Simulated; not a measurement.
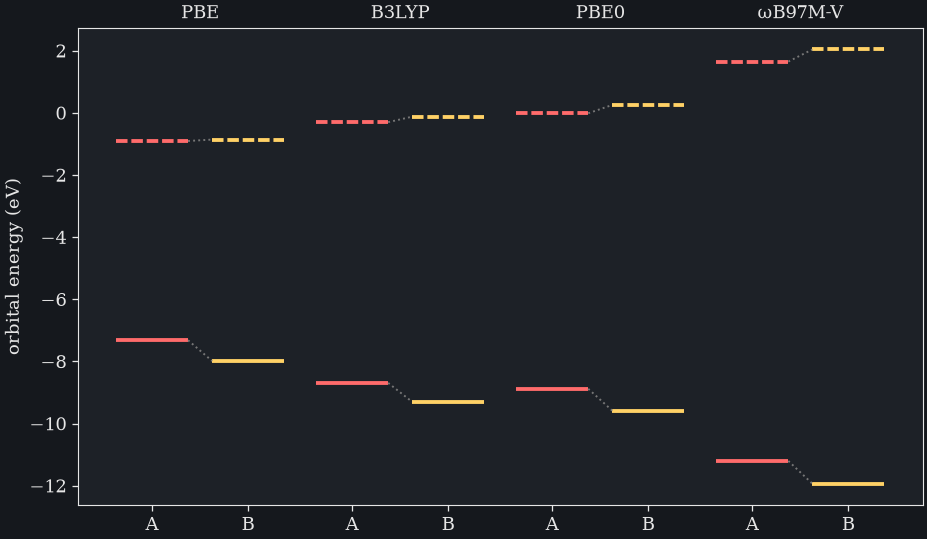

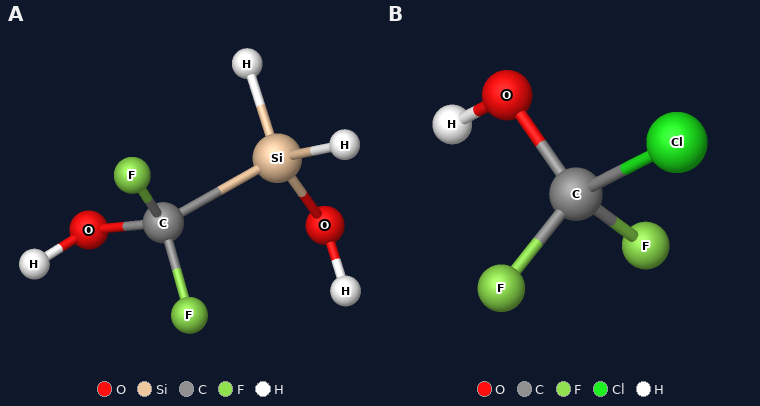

One change: A, CH₄F₂O₂Si (SMILES O[SiH2]C(O)(F)F), becomes B, CHClF₂O (SMILES OC(F)(F)Cl). SiH₃O (bound through Si) on C is replaced by Cl. HOMO (solid) and LUMO (dashed) computed in def2-TZVPP at PBE0-D4/def2-TZVP geometries, both minima by their frequencies, gas phase. Empty levels above zero depend strongly on the basis.

> What does the change do to HOMO and LUMO?

PBE: the HOMO falls by 0.67 eV, the LUMO rises by 0.04 eV, and the separation goes from 6.41 to 7.13 eV. B3LYP: the HOMO falls by 0.61 eV, the LUMO rises by 0.18 eV, and the separation goes from 8.39 to 9.18 eV. PBE0: the HOMO falls by 0.70 eV, the LUMO rises by 0.27 eV, and the separation goes from 8.87 to 9.84 eV. ωB97M-V: the HOMO falls by 0.73 eV, the LUMO rises by 0.39 eV, and the separation goes from 12.86 to 13.98 eV.

> Do the functionals agree on the effect?

They agree on the direction for both levels; the HOMO shift lies between −0.73 and −0.61 eV and the LUMO shift between 0.04 and 0.39 eV, while the separations themselves differ by up to 6.9 eV between functionals.

Caveats: one conformer of each flexible molecule.
